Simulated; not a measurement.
# Cu36 slab: levels of theory

Aim: for Cu36 slab, compare levels of theory; the runs are relaxing the atoms and single point.

Program: an electronic-structure code. Level of theory: DFT PBE, scalar-relativistic, plane waves, PAW, and further levels as typed in the inputs. These are calculated values, not measurements.

## Step 1: The system as given

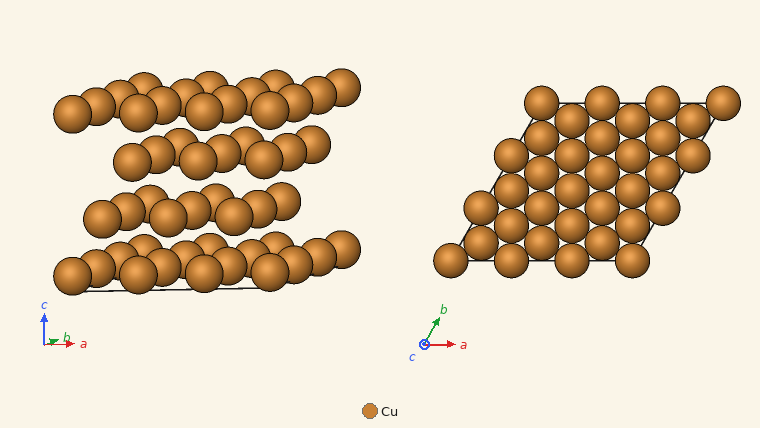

Start, viewed from the side (left, normal up) and from above (right); copper orange. Atoms on the faces are drawn again on the opposite ones.

As a file:

```cif
data_structure
_symmetry_space_group_name_H-M 'P-3m1'
_symmetry_Int_Tables_number 164
_cell_length_a 2.5562
_cell_length_b 2.5562
_cell_length_c 23.2614
_cell_angle_alpha 90.000
_cell_angle_beta 90.000
_cell_angle_gamma 120.000
_cell_volume 131.63
loop_
_atom_site_label
_atom_site_type_symbol
_atom_site_symmetry_multiplicity
_atom_site_Wyckoff_symbol
_atom_site_fract_x
_atom_site_fract_y
_atom_site_fract_z
_atom_site_occupancy
Cu1 Cu 2 c 0.00000 0.00000 0.36541 1
Cu2 Cu 2 d 0.66667 0.33333 0.45514 1
```

## Step 2: Relaxing the atoms: Cu36 slab, no spin

input.yaml

```yaml
crystal:
  lattice:
    - [7.668573042, 0.0, 0.0]
    - [3.834286521, 6.6411790651, 0.0]
    - [0.0, 0.0, 23.2613636694]
  atoms:
    - { symbol: Cu, position: [0.0, 0.0, 0.3654127987] }
    - { symbol: Cu, position: [0.3333333333, 0.0, 0.3654127987] }
    - { symbol: Cu, position: [0.6666666667, 0.0, 0.3654127987] }
    - { symbol: Cu, position: [0.0, 0.3333333333, 0.3654127987] }
    - { symbol: Cu, position: [0.3333333333, 0.3333333333, 0.3654127987] }
    - { symbol: Cu, position: [0.6666666667, 0.3333333333, 0.3654127987] }
    - { symbol: Cu, position: [0.0, 0.6666666667, 0.3654127987] }
    - { symbol: Cu, position: [0.3333333333, 0.6666666667, 0.3654127987] }
    - { symbol: Cu, position: [0.6666666667, 0.6666666667, 0.3654127987] }
    - { symbol: Cu, position: [0.1111111111, 0.1111111111, 0.4551375996] }
    - { symbol: Cu, position: [0.4444444444, 0.1111111111, 0.4551375996] }
    - { symbol: Cu, position: [0.7777777778, 0.1111111111, 0.4551375996] }
    - { symbol: Cu, position: [0.1111111111, 0.4444444444, 0.4551375996] }
    - { symbol: Cu, position: [0.4444444444, 0.4444444444, 0.4551375996] }
    - { symbol: Cu, position: [0.7777777778, 0.4444444444, 0.4551375996] }
    - { symbol: Cu, position: [0.1111111111, 0.7777777778, 0.4551375996] }
    - { symbol: Cu, position: [0.4444444444, 0.7777777778, 0.4551375996] }
    - { symbol: Cu, position: [0.7777777778, 0.7777777778, 0.4551375996] }
    - { symbol: Cu, position: [-0.1111111111, 0.2222222222, 0.5448624004] }
    - { symbol: Cu, position: [0.2222222222, 0.2222222222, 0.5448624004] }
    - { symbol: Cu, position: [0.5555555556, 0.2222222222, 0.5448624004] }
    - { symbol: Cu, position: [-0.1111111111, 0.5555555556, 0.5448624004] }
    - { symbol: Cu, position: [0.2222222222, 0.5555555556, 0.5448624004] }
    - { symbol: Cu, position: [0.5555555556, 0.5555555556, 0.5448624004] }
    - { symbol: Cu, position: [-0.1111111111, 0.8888888889, 0.5448624004] }
    - { symbol: Cu, position: [0.2222222222, 0.8888888889, 0.5448624004] }
    - { symbol: Cu, position: [0.5555555556, 0.8888888889, 0.5448624004] }
    - { symbol: Cu, position: [0.0, 0.0, 0.6345872013] }
    - { symbol: Cu, position: [0.3333333333, 0.0, 0.6345872013] }
    - { symbol: Cu, position: [0.6666666667, 0.0, 0.6345872013] }
    - { symbol: Cu, position: [0.0, 0.3333333333, 0.6345872013] }
    - { symbol: Cu, position: [0.3333333333, 0.3333333333, 0.6345872013] }
    - { symbol: Cu, position: [0.6666666667, 0.3333333333, 0.6345872013] }
    - { symbol: Cu, position: [0.0, 0.6666666667, 0.6345872013] }
    - { symbol: Cu, position: [0.3333333333, 0.6666666667, 0.6345872013] }
    - { symbol: Cu, position: [0.6666666667, 0.6666666667, 0.6345872013] }
scf:
  occupations: { method: gaussian, width: 0.1 }
output:
  forces: true
  write_density: true
  write_potential: true
  elf: true
  volumetric_format: npy
hamiltonian:
  xc: pbe
kpoints:
  mp_grid: { grid: [4, 4, 1] }
efield:
  axis: 3
  dipole_correction: true
relax:
  f_tol: 0.01
  max_steps: 80
  constraints:
    - { sites: [0, 1, 2, 3, 4, 5, 6, 7, 8, 9, 10, 11, 12, 13, 14, 15, 16, 17] }
```

Run with:

```console
$ dft run input.yaml --threads 8 --pin off --max-ram 22528MiB --backend cpu --events-out ev --progress --plain --runs-dir out
```

Standard output:

```text
Warning: RAYON_NUM_THREADS=8 ignored (pool sized by the plan → 8); use --threads N
Engine: dft, x86_64-unknown-linux-gnu
Pseudopotentials: kind: paw
Pseudopotential: Cu, paw, valence charge 19, recommended cutoff 420 eV (normal), Cu.paw
Functional definition: PBE
  parameter kappa = 0.804
  parameter beta = 0.06672455060314922
  exchange = pbe_x(kappa = kappa, mu = beta*pi^2/3)
  correlation = pbe_c(beta = beta)
Crystal: 36 atoms, lattice volume = 1184.663 Å³
Basis set: ecut = 420 eV, 23111 PW (Γ), exchange–correlation on 108×108×320 points (8 copies of the dense FFT grid, shifted against one another)
Bands: 411, of which v1, the nominal top of the filled ones, is band 342 counted from 1 (341 counted from 0)
Symmetry: 54 space group operations
k-points: 4 of 16 (time reversal used)
Non-local potential: Cu, projectors of the file, l = 0: 3, l = 1: 2, l = 2: 3, l = 3: 1
PAW form: soft (Blöchl's): semilocal exchange-correlation on the pseudo side does not see the compensation charge
PAW one-centre angular grid: Cu, 590 points (default); XC on 64 Gauss nodes
Initial density: superposition of atomic densities (neutral atoms: chi_scale 0, normalization atom), corrected by the library's trained network
Initial wavefunctions: pseudopotential atomic-orbital guess
Functional: x = pbe(κ = 0.804, μ = 0.2195149727645171), c = pbe(β = 0.06672455060314922)
SCF iter   1: F=—  HF=-238497.867295 eV  |F-HF|=—  |Δ(HF+E_count)|=         —  Δρ=1.57e-3  dr2=4.56e-2  ethr=1.77e-3  p=-0.000 e·Å  D=-1.39e-13 V/Å  ΔV_dip=0.00 eV  dr2_dipole=4.58e-8  V_vac-E_F(+/−)=4.80/4.80 eV  ⟨swp⟩=6.5  Hψ=6510  notcnv=0  defer=107
efield: sawtooth ramp at fractional position 0.9500 (placed from the atoms, in the widest stretch of the axis that holds none; the zero of the levels goes with the place), width 0.1000; the density the first Hamiltonian is built on has a dipole p = -0.000 e·Å; the dipole correction subtracts the counter field D = -1.39e-13 V/Å, which shifts the + side's vacuum level by +0.00 eV against the − side's; the planar-averaged density in the ramp window peaks in size at 5.5e-5 e/Å³
preconditioner: auto → LDOS  [insulator: Δε(μ)=0.359 eV  Ē_g=8.240 eV  σ=0.100 eV  W_gap=0.54  n_scr=264 (ndim 8)  ℏωp=21.5 eV  f_vac=0.600  D(μ)=17.35/eV (n_scr^D=66)  ε∞_Penn≈7.8  β→1.0]
SCF iter   2: F=—  HF=-238497.912080 eV  |F-HF|=—  |Δ(HF+E_count)|=   4.48e-2  Δρ=1.24e-3  dr2=3.98e-2  ethr=6.67e-6  p=-0.000 e·Å  D=-3.02e-6 V/Å  ΔV_dip=0.00 eV  dr2_dipole=8.61e-8  V_vac-E_F(+/−)=4.83/4.83 eV  ⟨swp⟩=3.0  Hψ=4025  notcnv=0  defer=192
SCF iter   3: F=—  HF=-238497.906581 eV  |F-HF|=—  |Δ(HF+E_count)|=   5.50e-3  Δρ=7.69e-4  dr2=5.55e-3  ethr=5.82e-6  p=0.000 e·Å  D=2.52e-6 V/Å  ΔV_dip=-0.00 eV  dr2_dipole=1.40e-9  V_vac-E_F(+/−)=4.80/4.80 eV  ⟨swp⟩=2.0  Hψ=2198  notcnv=0  defer=192
SCF iter   4: F=—  HF=-238497.905954 eV  |F-HF|=—  |Δ(HF+E_count)|=   6.27e-4  Δρ=3.13e-4  dr2=9.52e-4  ethr=8.12e-7  p=-0.000 e·Å  D=-9.72e-7 V/Å  ΔV_dip=0.00 eV  dr2_dipole=4.17e-9  V_vac-E_F(+/−)=4.81/4.81 eV  ⟨swp⟩=2.8  Hψ=2200  notcnv=0  defer=192
SCF iter   5: F=—  HF=-238497.905271 eV  |F-HF|=—  |Δ(HF+E_count)|=   6.83e-4  Δρ=4.13e-5  dr2=6.72e-5  ethr=1.39e-7  p=0.000 e·Å  D=5.72e-7 V/Å  ΔV_dip=-0.00 eV  dr2_dipole=8.82e-12  V_vac-E_F(+/−)=4.81/4.81 eV  ⟨swp⟩=2.8  Hψ=2417  notcnv=0  defer=192
SCF iter   6: F=—  HF=-238497.905317 eV  |F-HF|=—  |Δ(HF+E_count)|=   4.60e-5  Δρ=2.69e-5  dr2=1.50e-5  ethr=9.82e-9  p=-0.000 e·Å  D=-6.00e-7 V/Å  ΔV_dip=0.00 eV  dr2_dipole=5.84e-10  V_vac-E_F(+/−)=4.82/4.82 eV  ⟨swp⟩=3.0  Hψ=2368  notcnv=0  defer=192
SCF iter   7: F=—  HF=-238497.905323 eV  |F-HF|=—  |Δ(HF+E_count)|=   6.23e-6  Δρ=2.30e-5  dr2=3.84e-6  ethr=2.19e-9  p=0.000 e·Å  D=1.54e-6 V/Å  ΔV_dip=-0.00 eV  dr2_dipole=1.24e-9  V_vac-E_F(+/−)=4.82/4.82 eV  ⟨swp⟩=2.2  Hψ=2343  notcnv=0  defer=192
SCF iter   8: F=-238497.905322 eV  HF=-238497.905323 eV  |F-HF|=5.77e-7  |Δ(HF+E_count)|=   2.73e-7  Δρ=8.88e-6  dr2=9.01e-7  ethr=3.65e-10  p=-0.000 e·Å  D=-5.51e-7 V/Å  ΔV_dip=0.00 eV  dr2_dipole=1.64e-10  V_vac-E_F(+/−)=4.82/4.82 eV  ⟨swp⟩=11.0  Hψ=14958  notcnv=0
SCF 1 converged in 8 iterations: F = -238497.905322 eV  dr2 = 9.01e-7
relax step   1: F+E_penalty+E_count = -238497.90532212 eV  Δ(F+E_penalty+E_count) = +0.000e0 eV  max|allowed force component| = 4.577e-2 eV/Å  Δτ_max = 0.0000 Å  (8 SCF iters, dr2 threshold 2.50e-6 eV, accepted)
[... 14 lines left out ...]
relax step   2: F+E_penalty+E_count = -238497.90931561 eV  Δ(F+E_penalty+E_count) = -3.993e-3 eV  max|allowed force component| = 2.829e-2 eV/Å  Δτ_max = 0.0106 Å  (8 SCF iters, dr2 threshold 1.31e-7 eV, accepted)
[... 12 lines left out ...]
relax step   3: F+E_penalty+E_count = -238497.91152218 eV  Δ(F+E_penalty+E_count) = -2.207e-3 eV  max|allowed force component| = 4.961e-4 eV/Å  Δτ_max = 0.0159 Å  (9 SCF iters, accepted)
NSCF: frozen V_eff on 4 k-points
[... 1 line left out ...]
WARN: The input density's exchange-correlation potential varies sharply where the density is thin. Do not read a vacuum level from v_tot or v_xc, or from such a field of the output density. On a cell that repeats whose density bears no net charge and no dipole along the vacuum's axis use v_es (v_loc + v_h of the components); under efield.dipole_correction with no amplitude use v_es + v_field, which holds any external_charges[].barrier, or the levels of the report's work_function block, which leave it out; under a non-zero efield.amplitude the vacuum is tilted and has no level; on a cell that repeats and bears such a dipole with no correction it is tilted too, and efield.dipole_correction with no amplitude gives each side of its ramp a level where efield: is served; in a cell that repeats whose density bears a net charge (total_charge, or a fill off its count) it is curved and has none; of a slab under crystal.periodic whose density bears no net charge use v_es, which has a level on each side, short of where the two are joined; of another it falls or rises all the way out and has none; of a slab beside external_charges read slab_vacuum_level instead, which it has where they leave it neutral. The grid or the basis barely resolves most such structure, and the values can differ between equally converged runs; as a rule a tighter scf.convergence.dr2_threshold does not remove it. Where the density itself ripples (under the LDA too) a higher basis.ecutwfc lessens it. The files hold the spikes' plane waves up to the density's cutoff. Files: v_tot and the like, and their columns of v_z.tsv (output.write_potential); v_xc and the like, and their columns of v_comp_z.tsv (output.write_potential_components); where files of the output density stand in their place, no point of their own thin density is over the threshold below, and this is of outcome.potential() and, of a run that writes arrays (npy), the arrays of these names. Measured: with its Gaussian average of σ = 0.25 Å subtracted twice, the exchange-correlation potential is over 0.1 eV at 981 of the grid points where the equally averaged density (valence and model cores) is under 1e-3 e/Å³, and 0.167 eV at the most among them, at an averaged density of 1.8e-7 e/Å³. See output.write_potential in the manual, Limitations
SCF converged after 9 iterations
Free energy (F): -238497.911522 eV
Harris-Foulkes:  -238497.911522 eV  (|F-HF|=2.73e-7)
Internal energy: -238497.830534 eV  (E = F + TS)
E sigma→0 (E₀):  -238497.871028 eV
Entropy (-TS):   -0.080988 eV (-2.250 meV/atom)
Fermi energy:    2.954152 eV
Dipole field:    D = 0.000237 V/Å  (p = 0.001551 e·Å, saw-weighted, corrected)
Work function:   Φ+ = 4.8142 eV   Φ− = 4.8197 eV
Levels:          The Fermi level and band energies are counted from a zero that moves with the ramp; work functions are not
--- Per-component energies (eV) ---
  E_band       = -22234.491759
  E_kinetic    = 10787.193746
  E_local      = -1513802.229887  (includes V_loc(G=0)·N_el)
  E_nonlocal   = 14074.217280
  E_hartree    = 743588.795296
  E_xc         = -3203.636716
  E_vxc        = -4132.183818  (∫ρ·V_xc dr)
  E_paw        = -59902.684859  (= ΣΔE_a)
  E_vpaw       = -16339.031472  (= ΣTr[D̂ρ^β])
  E_aug_tail   = 0.009800  (compensation charges beyond the density's cutoff)
  E_efield     = 0.000000  (sawtooth field / dipole correction)
  E_vefield    = 0.001651  (∫n·V_field dr)
  E_ewald      = 569960.504806
  E_smearing   = -0.080988  (= −TS)
  E_closure    = 0.000000  (closes the sum)
  Σ components = -238497.911522   (vs F -238497.911522, Δ=0.00e0)
--- Forces (eV/Å), atoms counted from 1 ---
  atom   1  Cu     0.00000000    -0.00000000     0.04371077
  atom   2  Cu     0.00000000    -0.00000000     0.04371077
  atom   3  Cu    -0.00000000    -0.00000000     0.04371077
  atom   4  Cu     0.00000000    -0.00000000     0.04371077
  atom   5  Cu     0.00000000    -0.00000000     0.04371077
  atom   6  Cu    -0.00000000    -0.00000000     0.04371077
  atom   7  Cu     0.00000000    -0.00000000     0.04371077
  atom   8  Cu     0.00000000    -0.00000000     0.04371077
  atom   9  Cu    -0.00000000    -0.00000000     0.04371077
  atom  10  Cu    -0.00000000    -0.00000000    -0.04447016
  atom  11  Cu     0.00000000    -0.00000000    -0.04447016
  atom  12  Cu    -0.00000000    -0.00000000    -0.04447016
  atom  13  Cu    -0.00000000    -0.00000000    -0.04447016
  atom  14  Cu     0.00000000    -0.00000000    -0.04447016
  atom  15  Cu     0.00000000    -0.00000000    -0.04447016
  atom  16  Cu    -0.00000000    -0.00000000    -0.04447016
  atom  17  Cu     0.00000000    -0.00000000    -0.04447016
  atom  18  Cu     0.00000000    -0.00000000    -0.04447016
  atom  19  Cu    -0.00000000     0.00000000     0.00024059
  atom  20  Cu    -0.00000000     0.00000000     0.00024059
  atom  21  Cu    -0.00000000     0.00000000     0.00024059
  atom  22  Cu    -0.00000000     0.00000000     0.00024059
  atom  23  Cu    -0.00000000     0.00000000     0.00024059
  atom  24  Cu    -0.00000000     0.00000000     0.00024059
  atom  25  Cu    -0.00000000     0.00000000     0.00024059
  atom  26  Cu    -0.00000000     0.00000000     0.00024059
  atom  27  Cu    -0.00000000     0.00000000     0.00024059
  atom  28  Cu     0.00000000     0.00000000     0.00049612
  atom  29  Cu    -0.00000000     0.00000000     0.00049612
  atom  30  Cu     0.00000000     0.00000000     0.00049612
  atom  31  Cu    -0.00000000     0.00000000     0.00049612
  atom  32  Cu    -0.00000000     0.00000000     0.00049612
  atom  33  Cu    -0.00000000     0.00000000     0.00049612
  atom  34  Cu     0.00000000     0.00000000     0.00049612
  atom  35  Cu    -0.00000000     0.00000000     0.00049612
  atom  36  Cu     0.00000000     0.00000000     0.00049612
  max |Σ_I F_I| component: 2.04e-4 eV/Å
--- Band table (eV) ---
[... 4 lines left out ...]
--- Relaxed structure (3 steps of the walk, 3 accepted, 0 SCFs on fresh bases) ---
  F+E_penalty+E_count = -238497.91152218 eV   max|allowed force component| = 4.961e-4 eV/Å
  atoms:
    - { symbol: Cu, position: [0.0, 0.0, 0.3654127987] }
    - { symbol: Cu, position: [0.3333333333333333, 0.0, 0.3654127987] }
    - { symbol: Cu, position: [0.6666666666666666, 0.0, 0.3654127987] }
    - { symbol: Cu, position: [-2.7755575615628914e-17, 0.33333333333333337, 0.3654127987] }
    - { symbol: Cu, position: [0.3333333333333333, 0.33333333333333337, 0.3654127987] }
    - { symbol: Cu, position: [0.6666666666666665, 0.33333333333333337, 0.3654127987] }
    - { symbol: Cu, position: [-5.551115123125783e-17, 0.6666666666666667, 0.3654127987] }
    - { symbol: Cu, position: [0.33333333333333326, 0.6666666666666667, 0.3654127987] }
    - { symbol: Cu, position: [0.6666666666666666, 0.6666666666666667, 0.3654127987] }
    - { symbol: Cu, position: [0.11111111111111112, 0.11111111111111113, 0.4551375996] }
    - { symbol: Cu, position: [0.44444444444444453, 0.11111111111111113, 0.4551375996] }
    - { symbol: Cu, position: [0.7777777777777778, 0.11111111111111113, 0.4551375996] }
    - { symbol: Cu, position: [0.11111111111111108, 0.4444444444444445, 0.4551375996] }
    - { symbol: Cu, position: [0.4444444444444444, 0.4444444444444445, 0.4551375996] }
    - { symbol: Cu, position: [0.777777777777778, 0.4444444444444445, 0.4551375996] }
    - { symbol: Cu, position: [0.1111111111111111, 0.777777777777778, 0.4551375996] }
    - { symbol: Cu, position: [0.44444444444444436, 0.777777777777778, 0.4551375996] }
    - { symbol: Cu, position: [0.7777777777777777, 0.777777777777778, 0.4551375996] }
    - { symbol: Cu, position: [-0.11111111111111112, 0.22222222222222224, 0.5442502700337352] }
    - { symbol: Cu, position: [0.2222222222222222, 0.22222222222222224, 0.5442502700337352] }
    - { symbol: Cu, position: [0.5555555555555555, 0.22222222222222224, 0.5442502700337352] }
    - { symbol: Cu, position: [-0.11111111111111119, 0.5555555555555557, 0.5442502700337352] }
    - { symbol: Cu, position: [0.22222222222222227, 0.5555555555555557, 0.5442502700337352] }
    - { symbol: Cu, position: [0.5555555555555556, 0.5555555555555557, 0.5442502700337352] }
    - { symbol: Cu, position: [-0.11111111111111116, 0.888888888888889, 0.5442502700337352] }
    - { symbol: Cu, position: [0.22222222222222215, 0.888888888888889, 0.5442502700337352] }
    - { symbol: Cu, position: [0.5555555555555558, 0.888888888888889, 0.5442502700337352] }
    - { symbol: Cu, position: [-1.0364473489156787e-33, 1.0311046948481459e-33, 0.6334478791815085] }
    - { symbol: Cu, position: [0.3333333333333333, -1.993469076706415e-33, 0.6334478791815085] }
    - { symbol: Cu, position: [0.6666666666666666, 1.5122868857772804e-33, 0.6334478791815085] }
    - { symbol: Cu, position: [-2.7755575615628914e-17, 0.33333333333333337, 0.6334478791815085] }
    - { symbol: Cu, position: [0.3333333333333333, 0.33333333333333337, 0.6334478791815085] }
    - { symbol: Cu, position: [0.6666666666666665, 0.33333333333333337, 0.6334478791815085] }
    - { symbol: Cu, position: [-5.551115123125783e-17, 0.6666666666666667, 0.6334478791815085] }
    - { symbol: Cu, position: [0.33333333333333326, 0.6666666666666667, 0.6334478791815085] }
    - { symbol: Cu, position: [0.6666666666666666, 0.6666666666666667, 0.6334478791815085] }
```

Run time: 2.4 min. Hardware: 8 threads of Intel Xeon at 2.70GHz, shared host; peak memory 9.2 GiB.

Relaxation path:

| step | energy from step 1 (eV/cell) | largest force component (eV/Å) |
| --- | --- | --- |
| 1 | 0.0000 | 0.0458 |
| 2 | -0.0040 | 0.0283 |
| 3 | -0.0062 | 0.0005 |

Step 1 is the start.

The cell repeats along c, and a dipole correction in the vacuum removes the field between the copies.

Atoms 1, 2, 3, 4, 5, 6, 7, 8, 9, 10, 11, 12, 13, 14, 15, 16, 17, 18 (counted from 1; the input counts from 0) are held at their places.

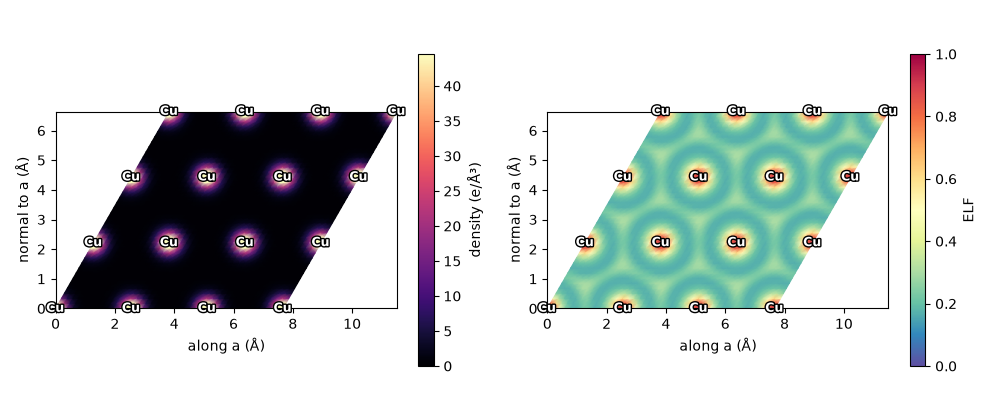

Density (left) and ELF (right) in a lattice plane of the grid's cell (edges 7.67 and 7.67 Å, at 0.365 of the third edge), which holds Cu. Only atoms in the plane are labelled; the density scale stops at 44.57 e/Å³. Both are smooth fields of the valence electrons: close to the nuclei they are not physical.

(Part 1 of 2 ends here.)
